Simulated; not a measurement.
# Electrostatic potential of K/Pd(111)

A slab of K/Pd(111) between vacuum on both sides (LDA, 6 × 6 k-points in the plane). The curve is the electrostatic potential energy of an electron, averaged over planes parallel to the surface; zero is the Fermi level.

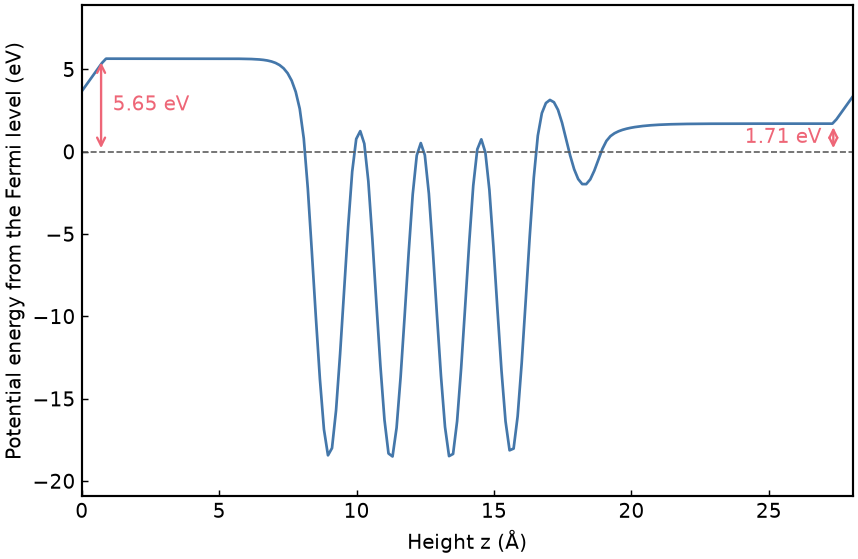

Away from the slab the potential is flat, and its height above the Fermi level is the work function: 1.71 eV on the upper face and 5.65 eV on the lower one. The difference of 3.94 eV is the step that the slab's dipole makes between its two sides. The kink at the cell's edge is the counter-step of the dipole correction. There is one K atom to 26.2 Å² of surface. K sits on the upper face alone, on top of metal atoms; whether it would rather sit elsewhere isn't told here. The lower face is bare. Near the atoms the curve depends on how their cores are smoothed; only its flat parts count here. With so few layers the work function can still change by about a tenth of an eV as the slab grows.

Unless a measurement is named, the values are calculated.

Measured cost: 4.5 min on 4 threads of Arm Neoverse V1, shared host (relaxation of atoms and DOS, LDA, KPd16, 17 atoms, k-mesh 6×6×1, cutoff 420 eV).
